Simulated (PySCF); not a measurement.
## Run report: C50H46B2F4S4, NMR shielding calculation

C50H46B2F4S4, computed with GIAO KT3/pcSseg-1 NMR shielding, non-relativistic, gas phase (PySCF 2.14.0).

The geometry comes from this level: GFN2-xTB. Figures and captions count atoms from 1; the log counts them from 0 in places.

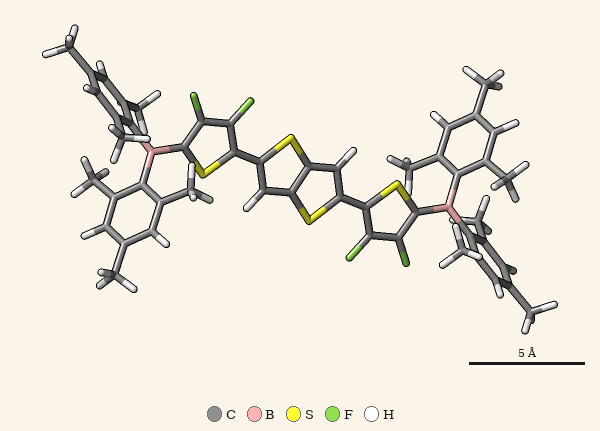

The structure as given in the input (stick view, seen at a tilt).

Input
```
{"job": {"kind": "nmr", "xc": "KT3", "basis": "pcSseg-1", "pop": false}, "charge": 0, "multiplicity": 1}
C      9.532073     4.261303     2.512174
C      9.005722     3.055766     1.795710
C      8.210512     3.184900     0.669156
C      7.749926     2.076425    -0.026892
C      6.925286     2.326546    -1.259471
C      8.085755     0.780990     0.394923
B      7.602415    -0.485702    -0.390526
C      6.096145    -0.639557    -0.711281
S      4.837804     0.024209     0.293422
C      3.560273    -0.568601    -0.723645
C      2.187008    -0.358921    -0.413096
C      1.682234     0.323268     0.671652
C      0.285358     0.336450     0.668236
S     -0.925885     0.996949     1.706257
C     -2.187053     0.361471     0.662936
C     -3.560321     0.571849     0.973208
S     -4.837950    -0.021689    -0.043305
C     -6.096347     0.641494     0.961756
B     -7.602629     0.486924     0.641665
C     -8.084842    -0.780597    -0.143261
C     -8.894374    -0.651712    -1.286832
C     -9.291752     0.704586    -1.793080
C     -9.331500    -1.775301    -1.967284
C     -9.002846    -3.055984    -1.544877
C     -9.528122    -4.262111    -2.261286
C     -8.207365    -3.184643    -0.418384
C     -7.747309    -2.075908     0.277744
C     -6.921808    -2.325360     1.509877
C     -8.584643     1.605333     1.125815
C     -9.741250     1.272273     1.854689
C    -10.036400    -0.155889     2.210703
C    -10.615117     2.261063     2.272561
C    -10.391918     3.599879     1.984221
C    -11.374898     4.650557     2.400917
C     -9.251368     3.929689     1.270730
C     -8.352723     2.961402     0.847251
C     -7.154177     3.423893     0.064905
C     -5.509967     1.278714     2.031493
F     -6.214328     1.866799     3.006769
C     -4.106125     1.236201     2.052179
F     -3.369376     1.798496     3.021915
C     -1.682375    -0.320049    -0.422280
C     -0.285493    -0.333978    -0.418539
S      0.925853    -0.994740    -1.456310
C      4.105967    -1.232976    -1.802673
F      3.369269    -1.795004    -2.772629
C      5.509780    -1.276103    -1.781490
F      6.214088    -1.863760    -2.757051
C      8.583779    -1.605071    -0.874388
C      9.741608    -1.273048    -1.602043
C     10.038317     0.154962    -1.957229
C     10.615161    -2.262139    -2.020032
C     10.390505    -3.600929    -1.732229
C     11.372479    -4.652591    -2.149111
C      9.248937    -3.930016    -1.019739
C      8.350927    -2.961158    -0.596207
C      7.151414    -3.422917     0.185145
C      8.894558     0.651454     1.538783
C      9.289665    -0.705455     2.044873
C      9.332185     1.774912     2.219011
H     10.488673     4.559621     2.080914
H      8.845510     5.099331     2.417831
H      9.691793     4.049479     3.566872
H      7.947364     4.173514     0.318294
H      5.893652     2.544225    -0.980961
H      7.310451     3.190186    -1.799150
H      6.926187     1.471905    -1.929888
H      2.302618     0.782034     1.419191
H     -9.816322     0.622018    -2.742077
H     -9.948241     1.198710    -1.078654
H     -8.419098     1.338395    -1.933810
H     -9.952589    -1.654431    -2.844219
H    -10.484804    -4.560751    -1.830186
H     -8.840902    -5.099625    -2.166357
H     -9.687092    -4.050352    -3.316144
H     -7.942133    -4.173025    -0.068097
H     -6.922380    -1.470563     2.180198
H     -7.306966    -3.188989     2.049460
H     -5.890434    -2.543173     1.230540
H    -10.223713    -0.742765     1.313148
H    -10.911807    -0.218539     2.852594
H     -9.193764    -0.604881     2.731966
H    -11.497027     1.984074     2.833298
H    -10.876238     5.600870     2.576401
H    -12.115241     4.798135     1.613131
H    -11.901825     4.353650     3.304803
H     -9.056133     4.967685     1.037733
H     -6.373447     3.758231     0.749036
H     -7.420444     4.269840    -0.566603
H     -6.745320     2.636462    -0.562548
H     -2.303144    -0.777633    -1.170260
H     10.225491     0.741275    -1.059360
H      9.196482     0.605217    -2.478593
H     10.914301     0.217071    -2.598359
H     11.497882    -1.985949    -2.580410
H     11.902089    -4.354232    -3.051031
H     10.872716    -5.601849    -2.327844
H     12.110559    -4.803057    -1.359710
H      9.052590    -4.968132    -0.787592
H      6.743385    -2.634898     0.812355
H      6.370668    -3.756463    -0.499425
H      7.416645    -4.269112     0.816761
H      8.416102    -1.338276     2.184863
H      9.813713    -0.623528     2.994057
H      9.946450    -1.199865     1.330917
H      9.952820     1.653337     3.095965
```

The first line tells a small driver script what to run in PySCF; the rest is the geometry in Å.

Launched with:
```bash
OMP_NUM_THREADS=8 python <driver script> task.json out
```

Output
```
start: PBE on a coarse grid of 89375 points
cycle   1  E = -3969.7054606320  dE =  9.223e+00  |g| = 1.668e+00  |ddm| = 1.164e+01
cycle   2  E = -3968.2041276263  dE =  1.501e+00  |g| = 2.887e+00  |ddm| = 5.801e+00
cycle   3  E = -3970.1127618590  dE = -1.909e+00  |g| = 1.031e+00  |ddm| = 4.961e+00
cycle   4  E = -3970.3966906142  dE = -2.839e-01  |g| = 3.058e-01  |ddm| = 1.655e+00
cycle   5  E = -3970.4115207993  dE = -1.483e-02  |g| = 2.146e-01  |ddm| = 6.499e-01
cycle   6  E = -3970.4226223207  dE = -1.110e-02  |g| = 7.515e-02  |ddm| = 3.417e-01
cycle   7  E = -3970.4240584920  dE = -1.436e-03  |g| = 2.883e-02  |ddm| = 1.333e-01
cycle   8  E = -3970.4242602705  dE = -2.018e-04  |g| = 7.560e-03  |ddm| = 4.200e-02
final grid: 804273 points
cycle   9  E = -4023.5485552710  dE = -1.403e-01  |g| = 4.396e-01  |ddm| = 1.838e+00
cycle  10  E = -4023.4805080908  dE =  6.805e-02  |g| = 7.482e-01  |ddm| = 1.247e+00
cycle  11  E = -4023.5675569376  dE = -8.705e-02  |g| = 1.366e-01  |ddm| = 1.016e+00
cycle  12  E = -4023.5705622004  dE = -3.005e-03  |g| = 6.399e-02  |ddm| = 2.613e-01
cycle  13  E = -4023.5716750141  dE = -1.113e-03  |g| = 1.896e-02  |ddm| = 1.002e-01
cycle  14  E = -4023.5717668365  dE = -9.182e-05  |g| = 6.860e-03  |ddm| = 3.581e-02
cycle  15  E = -4023.5717755509  dE = -8.714e-06  |g| = 3.677e-03  |ddm| = 1.350e-02
cycle  16  E = -4023.5717786305  dE = -3.080e-06  |g| = 1.091e-03  |ddm| = 6.293e-03
cycle  17  E = -4023.5717817285  dE = -3.098e-06  |g| = 4.019e-04  |ddm| = 1.977e-03
cycle  18  E = -4023.5717811115  dE =  6.170e-07  |g| = 1.144e-04  |ddm| = 6.160e-04
cycle  19  E = -4023.5717813235  dE = -2.120e-07  |g| = 3.955e-05  |ddm| = 2.236e-04
converged SCF energy = -4023.5717813235

GIAO shielding tensors (ppm)
atom      isotropic    diamagn.    paramagn.     s11        s22        s33       span
  0 C      160.466     241.107     -80.641    139.480    153.994    187.924     48.444
  1 C       50.448     272.513    -222.065    -38.796     21.001    169.139    207.934
  2 C       62.456     254.636    -192.180    -28.275     68.714    146.929    175.204
  3 C       48.552     261.496    -212.944    -44.850     23.511    166.994    211.843
  4 C      157.221     262.247    -105.026    140.427    155.778    175.459     35.032
  5 C       51.582     267.189    -215.607    -18.633      9.355    164.023    182.656
  6 B       47.082     197.215    -150.134      4.380     23.581    113.284    108.905
  7 C       62.025     288.802    -226.777    -13.971     47.759    152.287    166.258
  8 S      392.568    1078.969    -686.400    243.319    442.805    491.581    248.262
  9 C       60.091     273.802    -213.711     17.712     24.840    137.720    120.009
 10 C       51.498     277.185    -225.687     -0.037     44.270    110.260    110.297
 11 C       76.360     261.549    -185.189     18.630     61.883    148.567    129.937
 12 C       48.211     273.171    -224.960      8.937     30.004    105.692     96.755
 13 S      337.555    1072.280    -734.725    210.095    371.095    431.474    221.379
 14 C       51.500     277.290    -225.790     -0.045     44.273    110.271    110.316
 15 C       60.096     273.610    -213.514     17.714     24.842    137.732    120.018
 16 S      392.545    1079.111    -686.566    243.371    442.823    491.440    248.070
 17 C       62.019     288.834    -226.814    -13.977     47.770    152.264    166.242
 18 B       47.092     197.300    -150.208      4.383     23.600    113.293    108.911
 19 C       51.575     266.873    -215.299    -18.619      9.317    164.026    182.644
 20 C       48.381     260.328    -211.947    -41.777     20.726    166.195    207.973
 21 C      158.029     248.164     -90.135    138.464    157.467    178.154     39.690
 22 C       63.445     241.126    -177.680    -24.049     73.283    141.103    165.152
 23 C       50.420     272.419    -221.999    -38.816     20.957    169.119    207.935
 24 C      160.441     241.412     -80.971    139.458    153.976    187.890     48.432
 25 C       62.447     254.834    -192.387    -28.275     68.724    146.892    175.167
 26 C       48.520     261.844    -213.324    -44.861     23.442    166.978    211.839
 27 C      157.219     261.719    -104.499    140.450    155.772    175.435     34.985
 28 C       50.709     271.525    -220.816    -20.117      8.702    163.542    183.659
 29 C       49.103     249.850    -200.747    -39.991     21.127    166.173    206.164
 30 C      158.128     241.667     -83.539    138.121    157.928    178.336     40.216
 31 C       63.060     228.466    -165.406    -24.713     73.306    140.589    165.302
 32 C       50.592     272.168    -221.576    -38.307     21.289    168.794    207.101
 33 C      160.371     232.699     -72.328    139.246    153.928    187.938     48.692
 34 C       62.580     244.426    -181.847    -27.306     68.980    146.065    173.370
 35 C       48.950     250.427    -201.476    -42.816     23.638    166.029    208.845
 36 C      157.153     265.529    -108.376    138.143    157.156    176.160     38.017
 37 C       35.687     288.868    -253.181     -4.289     39.247     72.103     76.391
 38 F      282.787     477.850    -195.063    164.385    280.105    403.870    239.485
 39 C       42.228     254.990    -212.762     15.952     36.782     73.949     57.998
 40 F      298.106     491.206    -193.099    208.413    280.009    405.896    197.483
 41 C       76.360     261.810    -185.451     18.633     61.883    148.563    129.930
 42 C       48.221     272.878    -224.657      8.941     30.017    105.706     96.765
 43 S      337.529    1072.522    -734.993    210.115    371.091    431.380    221.264
 44 C       42.219     254.633    -212.414     15.938     36.768     73.950     58.012
 45 F      298.104     491.714    -193.610    208.419    279.997    405.897    197.478
 46 C       35.678     288.320    -252.641     -4.287     39.222     72.100     76.388
 47 F      282.769     478.486    -195.717    164.359    280.068    403.881    239.522
 48 C       50.687     271.087    -220.400    -20.161      8.715    163.506    183.667
 49 C       49.088     250.195    -201.107    -39.953     21.052    166.165    206.118
 50 C      158.122     242.107     -83.986    138.104    157.918    178.343     40.239
 51 C       63.038     228.992    -165.954    -24.744     73.359    140.500    165.245
 52 C       50.543     272.218    -221.674    -38.361     21.226    168.766    207.127
 53 C      160.345     232.884     -72.539    139.208    153.914    187.913     48.705
 54 C       62.567     244.532    -181.965    -27.321     68.968    146.053    173.374
 55 C       48.933     250.730    -201.797    -42.810     23.592    166.018    208.829
 56 C      157.141     265.137    -107.996    138.151    157.134    176.137     37.986
 57 C       48.401     260.029    -211.628    -41.765     20.759    166.210    207.975
 58 C      158.044     247.565     -89.521    138.527    157.465    178.140     39.613
 59 C       63.482     240.435    -176.954    -23.986     73.270    141.161    165.147
 60 H       29.034      12.697      16.337     25.401     26.292     35.409     10.008
 61 H       29.494      32.534      -3.041     24.627     29.099     34.755     10.128
 62 H       29.498      26.340       3.157     24.804     28.794     34.895     10.090
 63 H       24.831      41.422     -16.591     21.173     23.078     30.243      9.070
 64 H       29.056      53.326     -24.269     23.468     30.397     33.304      9.837
 65 H       29.525      34.164      -4.639     24.887     28.337     35.349     10.461
 66 H       29.536      43.612     -14.076     25.581     28.978     34.049      8.468
 67 H       24.402      46.028     -21.626     17.607     24.831     30.768     13.161
 68 H       30.122      26.250       3.872     24.899     29.314     36.153     11.254
 69 H       29.323      21.246       8.077     22.614     29.456     35.900     13.286
 70 H       29.639      41.896     -12.257     24.793     30.810     33.315      8.521
 71 H       24.999      33.558      -8.559     21.358     23.865     29.773      8.414
 72 H       29.030      12.735      16.295     25.397     26.289     35.404     10.007
 73 H       29.492      32.778      -3.286     24.627     29.101     34.749     10.122
 74 H       29.495      26.861       2.634     24.802     28.792     34.891     10.089
 75 H       24.830      41.434     -16.604     21.171     23.076     30.242      9.070
 76 H       29.534      43.187     -13.653     25.580     28.970     34.051      8.472
 77 H       29.524      33.622      -4.098     24.887     28.339     35.347     10.461
 78 H       29.056      53.168     -24.112     23.471     30.396     33.301      9.830
 79 H       29.377      23.021       6.356     22.500     29.191     36.441     13.941
 80 H       30.128      18.086      12.043     24.728     29.363     36.294     11.566
 81 H       29.565      34.270      -4.704     24.533     30.832     33.330      8.796
 82 H       24.973      27.868      -2.894     21.226     23.818     29.876      8.650
 83 H       29.490      22.445       7.045     24.545     29.078     34.847     10.302
 84 H       29.048      10.034      19.014     25.458     26.343     35.343      9.884
 85 H       29.497      15.335      14.162     24.653     28.883     34.955     10.302
 86 H       24.833      36.644     -11.811     20.953     23.219     30.326      9.373
 87 H       29.026      49.832     -20.806     23.681     30.155     33.243      9.563
 88 H       29.490      37.634      -8.145     24.440     28.775     35.254     10.813
 89 H       29.432      47.515     -18.083     24.989     28.739     34.568      9.579
 90 H       24.402      46.182     -21.780     17.606     24.832     30.767     13.160
 91 H       29.381      23.036       6.345     22.501     29.191     36.451     13.950
 92 H       29.567      34.873      -5.306     24.534     30.834     33.333      8.799
 93 H       30.130      18.561      11.569     24.728     29.368     36.294     11.566
 94 H       24.968      28.089      -3.121     21.223     23.815     29.866      8.642
 95 H       29.497      15.761      13.736     24.652     28.888     34.951     10.298
 96 H       29.485      22.713       6.772     24.541     29.070     34.843     10.302
 97 H       29.046       9.860      19.186     25.457     26.343     35.338      9.881
 98 H       24.830      36.665     -11.835     20.949     23.217     30.325      9.376
 99 H       29.431      47.115     -17.684     24.991     28.733     34.569      9.578
100 H       29.025      49.882     -20.856     23.678     30.155     33.243      9.566
101 H       29.490      37.155      -7.665     24.441     28.776     35.252     10.811
102 H       29.637      41.286     -11.648     24.793     30.806     33.313      8.520
103 H       30.125      25.625       4.501     24.904     29.315     36.157     11.253
104 H       29.322      21.032       8.290     22.616     29.454     35.896     13.280
105 H       25.003      33.241      -8.238     21.363     23.870     29.776      8.413
```

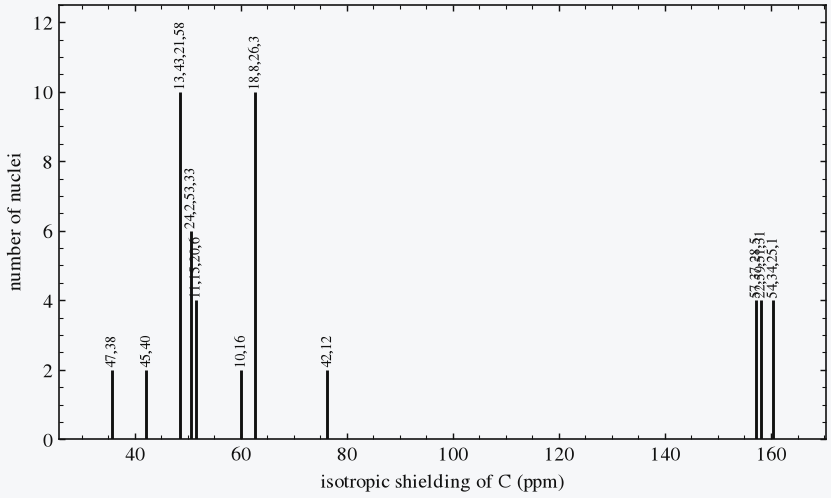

Isotropic shieldings of the carbon nuclei in this fixed geometry, labelled by atom number; shielding grows to the right, so chemical shift grows to the left. The least shielded is C47 (35.7 ppm), the most shielded C1 (160.5 ppm).

Key numbers

| quantity | value |
| --- | --- |
| outcome | converged |
| total energy | −4023.571781 hartree |
| HOMO | −5.03 eV |
| LUMO | −3.29 eV |
| dipole moment | 0.00 D |
| isotropic shielding, C | 35.7 to 160.5 ppm |
| isotropic shielding, B | 47.1 ppm |
| isotropic shielding, S | 337.5 to 392.6 ppm |
| isotropic shielding, F | 282.8 to 298.1 ppm |
| isotropic shielding, H | 24.4 to 30.1 ppm |
| hardware | 8 CPU threads, shared host |
| wall time | 67 s (CPU time 5.4 min) |
| peak memory | 4.5 GiB |

Hardware: 8 threads of Intel Xeon 6975P-C. The machine was shared with other jobs.
